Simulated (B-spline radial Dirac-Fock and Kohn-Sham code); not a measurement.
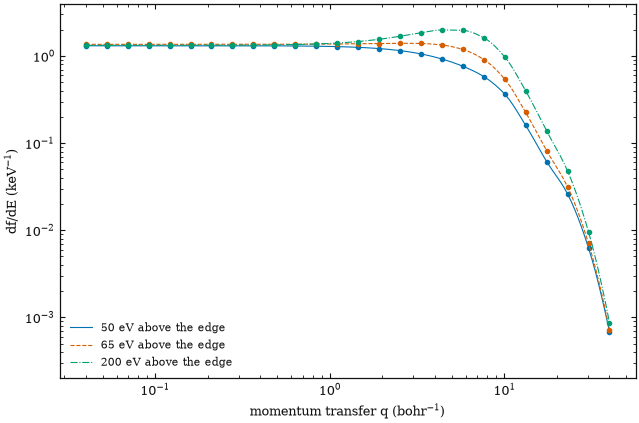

The generalised oscillator strength of one subshell against momentum transfer, at the energies in the key. Species: the copernicium atom, N4 (4d3/2) edge at 1647.9 eV (a computed orbital energy). Level of theory: first Born approximation, a Dirac–Hartree–Slater potential with a Latter tail, continuum alone (no white lines); calculated with a radial B-spline solver.

What is the optical limit 200 eV above the edge?

Answer. 1.33 keV⁻¹.

Is there a maximum at finite q at 200 eV above the edge?

Answer. Yes, 1.99 keV⁻¹ near q = 4.4 bohr⁻¹.
